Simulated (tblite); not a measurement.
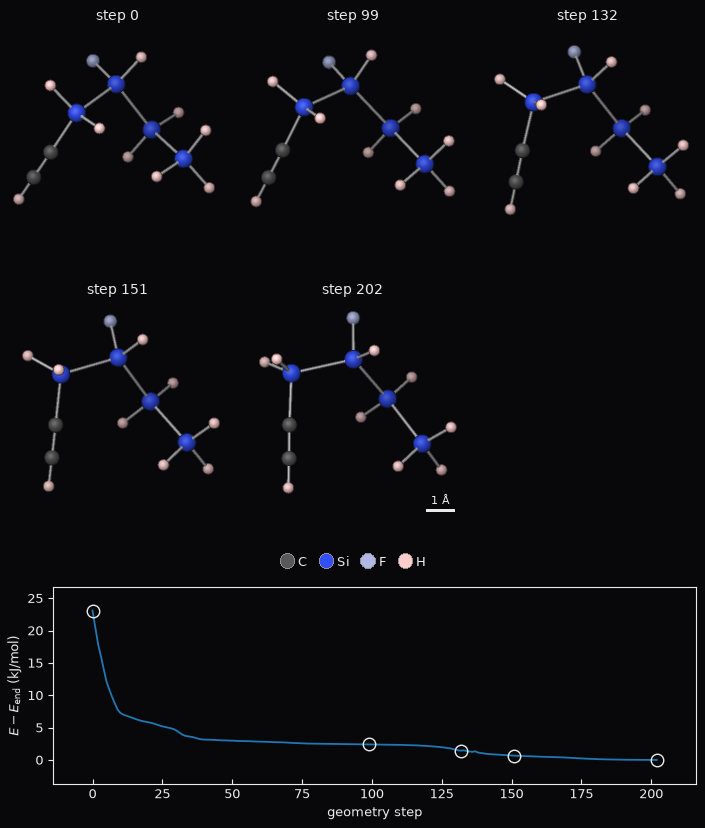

Frames of a relaxation of C$_{2}$H$_{9}$FSi$_{4}$, marked on the history of the run. The picture is a ball-and-stick view, seen face on.

Method: tblite, GFN2-xTB geometry optimisation, gas phase. 

> Describe the path.

The atom that moves furthest after the best rigid fit is an H atom (2.61 Å). Largest moves by element: H 2.61 Å, F 1.41 Å, C 1.24 Å, Si 1.03 Å. Near-neighbour distances that change, for instance: H–Si 1.500 → 1.473 Å, Si–Si 2.293 → 2.319 Å, H–Si 1.488 → 1.464 Å, F–Si 1.620 → 1.631 Å. Bond angles that change, for instance: Si–Si–Si 108.0° → 119.5°, Si–Si–Si 105.5° → 114.5°, F–Si–H 107.2° → 99.1°. Groups turn about Si–Si by about 85°, Si–Si by about 30°. Over 202 geometry steps the energy falls by 23.1 kJ/mol. Cost: 1.2 s on 1 thread of AMD EPYC 9R45 96-Core Processor (shared host). From step 0 to 99: an H atom moves most (0.66 Å), energy −20.7 kJ/mol. From step 99 to 132: an H atom moves most (0.79 Å), energy −0.96 kJ/mol. From step 132 to 151: an H atom moves most (0.55 Å), energy −0.77 kJ/mol. From step 151 to 202: H atoms move most (0.77 Å), energy −0.66 kJ/mol.

```
step  E − E(0), kJ/mol
   0              0.00
   1             -2.57
   2             -5.20
   3             -7.05
   4             -9.01
   5            -10.97
   6            -12.19
   7            -13.32
   8            -14.35
   9            -15.30
  10            -15.83
  20            -17.25
  30            -18.52
  40            -19.92
  50            -20.10
  61            -20.24
  71            -20.44
  81            -20.57
  91            -20.64
 101            -20.69
 111            -20.75
 121            -20.94
 131            -21.60
 141            -22.14
 151            -22.41
 162            -22.59
 172            -22.76
 182            -22.97
 192            -23.05
 202            -23.07
```
